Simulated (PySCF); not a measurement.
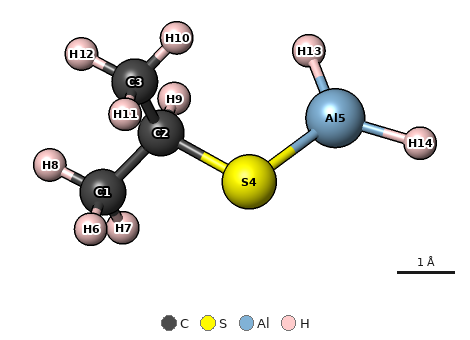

The structure (ball-and-stick view, seen at a tilt; atoms are numbered from 1 in the order of the input). Sticks mark near contacts. Bond lengths as drawn: Al–H 1.58 to 1.59 Å, Al–S 2.17 Å, C–C 1.52 Å, C–H 1.10 Å and C–S 1.86 Å.

# Spin–spin coupling calculation, with input and output: C3H9AlS

The run: spin–spin coupling calculation of C3H9AlS, SMILES CC(C)[S][AlH2]. Method and program: B3LYP/6-31G* indirect spin-spin coupling, non-relativistic, gas phase (PySCF 2.14.0).

The geometry comes from this level: PBE0-D3(BJ)/def2-SVP. Figures and captions count atoms from 1; the log counts them from 0 in places.

**Input**
```
{"job": {"kind": "j", "xc": "B3LYP", "basis": "6-31G*"}, "charge": 0, "multiplicity": 1}
C     -0.993323    -1.514062     0.296503
C     -0.295749    -0.185933     0.053517
C     -1.250763     0.994340     0.095169
S      1.024475     0.026246     1.340977
Al     2.725817     0.702047     0.169601
H     -1.463631    -1.532877     1.292265
H     -0.285919    -2.353720     0.240472
H     -1.782140    -1.672912    -0.456628
H      0.204138    -0.214104    -0.928317
H     -0.732875     1.938299    -0.128457
H     -1.712402     1.089949     1.090359
H     -2.055986     0.859428    -0.645737
H      2.546410     0.826154    -1.404507
H      4.062795     1.022527     0.956409
```

The first line tells a small driver script what to run in PySCF; the rest is the geometry in Å.

Hardware: 1 CPU thread, shared host.

Command:
```bash
OMP_NUM_THREADS=1 python <driver script> task.json out
```

**Output**
```
coarse grid: 12088 points
cycle   1  E = -760.3982329072  dE =  1.071e-01  |g| = 4.126e-01  |ddm| = 3.165e+00
cycle   2  E = -760.3656111510  dE =  3.262e-02  |g| = 5.211e-01  |ddm| = 1.109e+00
cycle   3  E = -760.4508031449  dE = -8.519e-02  |g| = 6.278e-02  |ddm| = 6.933e-01
cycle   4  E = -760.4520372385  dE = -1.234e-03  |g| = 2.380e-02  |ddm| = 1.123e-01
cycle   5  E = -760.4521943703  dE = -1.571e-04  |g| = 4.383e-03  |ddm| = 2.782e-02
cycle   6  E = -760.4521990514  dE = -4.681e-06  |g| = 1.387e-03  |ddm| = 5.463e-03
final grid: 105608 points
cycle   7  E = -760.3875968840  dE = -1.466e-05  |g| = 4.270e-03  |ddm| = 1.461e-02
cycle   8  E = -760.3875945520  dE =  2.332e-06  |g| = 5.198e-03  |ddm| = 8.867e-03
cycle   9  E = -760.3876018128  dE = -7.261e-06  |g| = 4.023e-04  |ddm| = 5.042e-03
cycle  10  E = -760.3876018563  dE = -4.345e-08  |g| = 1.468e-04  |ddm| = 6.450e-04
cycle  11  E = -760.3876018616  dE = -5.379e-09  |g| = 2.457e-05  |ddm| = 1.362e-04
cycle  12  E = -760.3876018618  dE = -1.610e-10  |g| = 8.275e-06  |ddm| = 3.935e-05
```

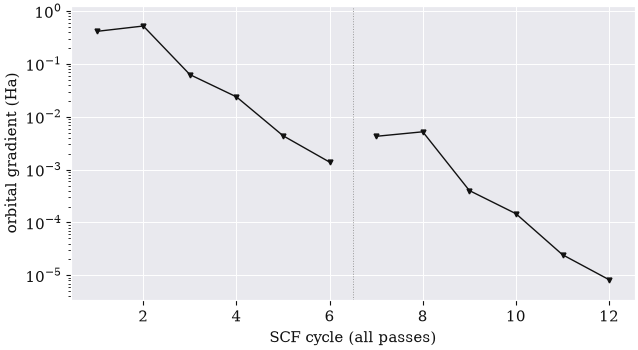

Convergence of the self-consistent field: orbital gradient against the SCF cycle. The dotted line marks the change from a coarse to the final integration grid. The first 6 cycles use a coarse grid, the final grid takes over at cycle 7, and the field converges after 12 cycles in all.

```
converged SCF energy = -760.3876018618

Indirect spin-spin couplings (Hz)
  i      j    bonds     total        FC       PSO       DSO        SD
  0 C    1 C    1     49.376    49.712    -0.560     0.224         -
  0 C    2 C    2     -0.008     0.121    -0.131     0.002         -
  0 C    3 S    2      3.843     4.019    -0.179     0.003         -
  0 C    4 Al   3      3.670     3.638     0.083    -0.051         -
  0 C    5 H    1    144.310   142.689     0.868     0.753         -
  0 C    6 H    1    145.726   144.116     0.876     0.734         -
  0 C    7 H    1    139.387   137.699     0.970     0.719         -
  0 C    8 H    2     -2.361    -2.370     0.086    -0.078         -
  0 C    9 H    3      8.781     8.936     0.273    -0.428         -
  0 C   10 H    3      2.370     2.343     0.023     0.004         -
  0 C   11 H    3      1.774     1.727     0.025     0.021         -
  0 C   12 H    4     -0.168    -0.130     0.061    -0.099         -
  0 C   13 H    4      0.859     1.017     0.079    -0.236         -
  1 C    2 C    1     48.871    49.233    -0.587     0.225         -
  1 C    3 S    1     -6.296    -7.875     1.530     0.048         -
  1 C    4 Al   2     -1.260    -1.078    -0.188     0.006         -
  1 C    5 H    2     -4.429    -4.464     0.062    -0.026         -
  1 C    6 H    2     -3.744    -3.755     0.052    -0.040         -
  1 C    7 H    2      0.111    -0.036     0.192    -0.045         -
  1 C    8 H    1    156.774   155.313     0.276     1.185         -
  1 C    9 H    2     -3.749    -3.762     0.046    -0.033         -
  1 C   10 H    2     -4.480    -4.520     0.063    -0.024         -
  1 C   11 H    2     -0.039    -0.191     0.196    -0.043         -
  1 C   12 H    3      5.198     5.164    -0.129     0.163         -
  1 C   13 H    3      4.618     4.911     0.010    -0.302         -
  2 C    3 S    2      2.364     2.633    -0.271     0.002         -
  2 C    4 Al   3      0.717     0.723     0.019    -0.026         -
  2 C    5 H    3      2.588     2.558     0.018     0.012         -
  2 C    6 H    3      8.861     9.016     0.276    -0.431         -
  2 C    7 H    3      1.618     1.573     0.029     0.016         -
  2 C    8 H    2     -1.952    -1.953     0.076    -0.075         -
  2 C    9 H    1    144.843   143.202     0.895     0.746         -
  2 C   10 H    1    145.011   143.413     0.843     0.756         -
  2 C   11 H    1    138.681   136.996     0.962     0.722         -
  2 C   13 H    4     -0.166    -0.008     0.063    -0.221         -
  3 S    5 H    3      1.231     1.200     0.013     0.018         -
  3 S    6 H    3      0.886     0.841     0.028     0.017         -
  3 S    7 H    3      6.388     6.518    -0.020    -0.109         -
  3 S    8 H    2     -0.101    -0.105     0.017    -0.014         -
  3 S    9 H    3      0.593     0.554     0.028     0.010         -
  3 S   10 H    3      1.040     1.046    -0.025     0.018         -
  3 S   11 H    3      4.724     4.877    -0.043    -0.109         -
  3 S   12 H    2      0.450     0.988    -0.472    -0.065         -
  3 S   13 H    2      9.271     9.678    -0.348    -0.059         -
  4 Al   5 H    4     -0.341    -0.234     0.176    -0.282         -
  4 Al   6 H    4     -0.152    -0.079     0.013    -0.086         -
  4 Al   7 H    4      1.096     1.208     0.120    -0.233         -
  4 Al   8 H    3      5.978     6.165    -0.417     0.229         -
  4 Al   9 H    4     -0.217    -0.177    -0.124     0.084         -
  4 Al  10 H    4     -0.197    -0.074     0.104    -0.227         -
  4 Al  12 H    1    264.828   266.104    -1.506     0.230         -
  4 Al  13 H    1    270.604   271.818    -1.414     0.200         -
  5 H    6 H    2    -15.371   -14.552     1.326    -2.146         -
  5 H    7 H    2    -15.354   -14.467     1.327    -2.214         -
  5 H    8 H    3     12.492    13.456     1.597    -2.562         -
  5 H    9 H    4     -0.805    -0.239     0.938    -1.504         -
  5 H   10 H    4      0.290    -0.208    -0.725     1.224         -
  5 H   11 H    4     -0.413    -0.197     0.263    -0.479         -
  5 H   13 H    5     -0.662    -0.068     0.277    -0.871         -
  6 H    7 H    2    -15.068   -14.142     1.377    -2.303         -
  6 H    8 H    3      3.701     3.682     0.040    -0.021         -
  6 H    9 H    4      2.618     3.257     1.090    -1.729         -
  6 H   10 H    4     -0.820    -0.253     0.938    -1.505         -
  6 H   11 H    4     -0.349     0.195     0.906    -1.450         -
  6 H   13 H    5     -0.392     0.127     0.114    -0.632         -
  7 H    8 H    3      2.709     2.789     0.126    -0.206         -
  7 H    9 H    4     -0.379     0.154     0.891    -1.423         -
  7 H   10 H    4     -0.436    -0.198     0.307    -0.546         -
  7 H   11 H    4      0.461    -0.009    -0.812     1.282         -
  7 H   12 H    5     -0.245    -0.107     0.255    -0.392         -
  7 H   13 H    5      0.391     0.978     0.368    -0.954         -
  8 H    9 H    3      4.036     3.982     0.014     0.040         -
  8 H   10 H    3     12.334    13.291     1.596    -2.553         -
  8 H   11 H    3      2.315     2.404     0.146    -0.235         -
  8 H   12 H    4      0.550    -0.582    -0.923     2.055         -
  8 H   13 H    4     -0.551     0.493     0.064    -1.108         -
  9 H   10 H    2    -15.367   -14.568     1.313    -2.112         -
  9 H   11 H    2    -15.010   -14.112     1.355    -2.254         -
  9 H   12 H    5      0.372     0.067    -0.305     0.610         -
  9 H   13 H    5     -0.462     0.058     0.012    -0.532         -
 10 H   11 H    2    -15.331   -14.444     1.327    -2.213         -
 10 H   12 H    5     -0.390    -0.003     0.416    -0.804         -
 10 H   13 H    5     -0.604    -0.022     0.240    -0.822         -
 11 H   12 H    5     -0.180    -0.106     0.209    -0.283         -
 11 H   13 H    5     -0.200     0.414     0.366    -0.980         -
 12 H   13 H    2     40.374    42.307     0.173    -2.106         -
```

**Key numbers**

```json
{"quantity": "outcome", "value": "converged"}
{"quantity": "total energy", "value": "−760.387602 hartree"}
{"quantity": "HOMO", "value": "−6.80 eV"}
{"quantity": "LUMO", "value": "−1.39 eV"}
{"quantity": "dipole moment", "value": "1.72 D"}
{"quantity": "wall time", "value": "11 s"}
{"quantity": "peak memory", "value": "0.56 GiB"}
```

Hardware: one thread of Arm Neoverse V2. The machine was shared with other jobs.
